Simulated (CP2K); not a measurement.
**HNO3 (peroxynitrous acid) at PM3**

Aim: the energy change on altering one bond length of HNO3 (peroxynitrous acid) at PM3, from 2 runs. 

The calculation is run with CP2K 2026.2.

5 further runs of the same task are left out: 5 that didn't finish.

## 1. The system as given

HNO3: 5 atoms, total charge 0, spin state singlet. As SMILES, `O=NOO`. The shape is that of a PBE0-D4/def2-TZVP optimisation. This is one conformer, not always the lowest.

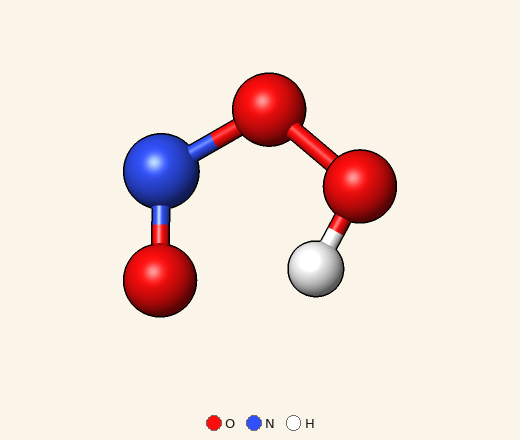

The structure, seen from a chosen angle (oxygen red, nitrogen blue, hydrogen white).

## 2. A single-point energy at PM3

Input file run.inp:

```
&GLOBAL
 PROJECT_NAME run
 RUN_TYPE ENERGY
 PRINT_LEVEL MEDIUM
&END

&FORCE_EVAL
 METHOD QUICKSTEP
 &DFT
  &QS
   METHOD PM3
   EPS_DEFAULT 1.0E-10
   &SE
    &COULOMB
     CUTOFF [angstrom] 50
     RC_RANGE [angstrom] 0
    &END
    &EXCHANGE
     CUTOFF [angstrom] 50
     RC_RANGE [angstrom] 0
    &END
   &END
  &END
  &POISSON
   PERIODIC NONE
   POISSON_SOLVER ANALYTIC
  &END
  &SCF
   SCF_GUESS ATOMIC
   EPS_SCF 1.0E-06
   MAX_SCF 30
   &OT
    MINIMIZER CG
    PRECONDITIONER FULL_SINGLE_INVERSE
   &END
   &OUTER_SCF
    EPS_SCF 1.0E-06
    MAX_SCF 10
   &END
  &END
  &PRINT
   &MOMENTS
    PERIODIC F
    REFERENCE COM
    MAX_MOMENT 1
   &END
   &MO_CUBES
    NLUMO 1
    NHOMO -1
    WRITE_CUBE F
   &END
   &HIRSHFELD OFF
   &END
  &END
 &END
 &SUBSYS
  &CELL
   ABC 11.9 11.7 11.7
   PERIODIC NONE
  &END
  &COORD
   SCALED T
   O    0.50598950   0.42896624   0.57378675
   N    0.42127353   0.44665940   0.52436197
   O    0.42939790   0.52502094   0.43976453
   O    0.53727101   0.57103376   0.42621325
   H    0.57872647   0.53012094   0.48640726
  &END
 &END
&END
```

The run is started by

```sh
$ OMP_NUM_THREADS=1 cp2k.psmp -i run.inp > run.out 2>&1
```

Log:

```text
CP2K| version string:                                       CP2K version 2026.2
[...]
 GLOBAL| Method name                                                        CP2K
[...]
 GLOBAL| Run type                                                         ENERGY
[...]
                             - Atoms:                                          5
[...]
                             - Spherical basis functions:                     17
[...]
 Number of electrons:                                                         24
[...]
     1 OT CG       0.80E-01    0.0     0.36632657       -35.2066234192 -3.52E+01
[...]
    16 OT CG       0.28E+00    0.0     0.00000085       -38.7021590578 -6.87E-11
  *** SCF run converged in    16 steps ***
  Core-core repulsion energy [eV]:                           1645.67079251898167
  Core Hamiltonian energy [eV]:                             -1728.88763760857387
  Two-electron integral energy [eV]:                        -1939.84492222119911
  Electronic energy [eV]:                                   -2698.81009871917331
  Total energy [eV]:                                        -1053.13930620019164
  Atomic reference energy [eV]:                              1053.62138321018278
  Heat of formation [kcal/mol]:                                11.11696082835350
[...]
 SE_DIPOLE| Moment [Debye]         -0.38057148       0.39567435      -0.57291383
 SE_DIPOLE| Derivative [a.u.]       0.00000000       0.00000000       0.00000000
 *** WARNING in qs_scf_post_se.F:140 :: Printing of MO cube files not ***
 *** implemented for Semi-Empirical method.                           ***
 ENERGY| Total FORCE_EVAL ( QS ) energy [hartree]            -38.702159057833029
[...]
```

Wall time 0.52 s (1 thread of Arm Neoverse V2, shared host).

## 3. The distorted shape at the same level

Input file run.inp:

```
&GLOBAL
 PROJECT run
 RUN_TYPE ENERGY
 PRINT_LEVEL MEDIUM
&END GLOBAL

&FORCE_EVAL
 METHOD QUICKSTEP
 &DFT
  &QS
   METHOD PM3
   EPS_DEFAULT 1.0E-10
   &SE
    &COULOMB
     CUTOFF [angstrom] 50
     RC_RANGE [angstrom] 0
    &END COULOMB
    &EXCHANGE
     CUTOFF [angstrom] 50
     RC_RANGE [angstrom] 0
    &END EXCHANGE
   &END SE
  &END QS
  &POISSON
   PERIODIC NONE
   POISSON_SOLVER ANALYTIC
  &END POISSON
  &SCF
   SCF_GUESS ATOMIC
   EPS_SCF 1.0E-06
   MAX_SCF 30
   &OT
    MINIMIZER CG
    PRECONDITIONER FULL_SINGLE_INVERSE
   &END OT
   &OUTER_SCF
    EPS_SCF 1.0E-06
    MAX_SCF 10
   &END OUTER_SCF
  &END SCF
  &PRINT
   &MOMENTS
    PERIODIC F
    REFERENCE COM
    MAX_MOMENT 1
   &END MOMENTS
   &MO_CUBES
    NLUMO 1
    NHOMO -1
    WRITE_CUBE F
   &END MO_CUBES
   &HIRSHFELD OFF
   &END HIRSHFELD
  &END PRINT
 &END DFT
 &SUBSYS
  &CELL
   ABC 12.5 11.9 11.8
   PERIODIC NONE
  &END CELL
  &COORD
   SCALED T
   O    0.48002856   0.41885038   0.57652051
   N    0.39937896   0.43624618   0.52751458
   O    0.40711336   0.51329071   0.44363407
   O    0.56115544   0.58114962   0.42347949
   H    0.60062104   0.54092441   0.48316339
  &END COORD
 &END SUBSYS
&END FORCE_EVAL
```

The run is started by

```sh
$ OMP_NUM_THREADS=1 cp2k.psmp run.inp > run.out
```

Log:

```text
CP2K| version string:                                       CP2K version 2026.2
[...]
 GLOBAL| Method name                                                        CP2K
[...]
 GLOBAL| Run type                                                         ENERGY
[...]
                             - Atoms:                                          5
[...]
                             - Spherical basis functions:                     17
[...]
 Number of electrons:                                                         24
[...]
     1 OT CG       0.80E-01    0.0     0.36269294       -35.3632367369 -3.54E+01
[...]
    20 OT CG       0.21E+00    0.0     0.00000044       -38.6165920018 -2.82E-11
  *** SCF run converged in    20 steps ***
  Core-core repulsion energy [eV]:                           1472.01905248816502
  Core Hamiltonian energy [eV]:                             -1720.95743890408085
  Two-electron integral energy [eV]:                        -1603.74504355277554
  Electronic energy [eV]:                                   -2522.82996068046850
  Total energy [eV]:                                        -1050.81090819230349
  Atomic reference energy [eV]:                              1053.62138321018278
  Heat of formation [kcal/mol]:                                64.81109871513372
[...]
 SE_DIPOLE| Moment [Debye]         -0.08411893       0.92139888      -1.05742830
 SE_DIPOLE| Derivative [a.u.]       0.00000000       0.00000000       0.00000000
 *** WARNING in qs_scf_post_se.F:140 :: Printing of MO cube files not ***
 *** implemented for Semi-Empirical method.                           ***
 ENERGY| Total FORCE_EVAL ( QS ) energy [hartree]            -38.616592001774350
[...]
```

Wall time 0.56 s (1 thread of Arm Neoverse V2, shared host).

## 4. Results

Level: PM3.

| quantity | value |
| --- | --- |
| first shape: total energy | -38.70216 Eh |
| first shape: dipole moment | 0.79 D |
| first shape: heat of formation | 11.1 kcal/mol |
| distorted shape: total energy | -38.61659 Eh |
| distorted shape: dipole moment | 1.41 D |
| distorted shape: heat of formation | 64.8 kcal/mol |
| energy change with the O3–O4 bond stretched from 1.401 to 2.101 Å | 2.328 eV |

What this shows: One bond (distorted shape) is far stretched, which a spin-restricted single reference describes badly. With the O3–O4 bond stretched from 1.401 to 2.101 Å the energy rises by 2.33 eV (54 kcal/mol). The first shape isn't relaxed at this level, so the change isn't measured from a minimum. A restricted reference can't describe the breaking bond well at this length.
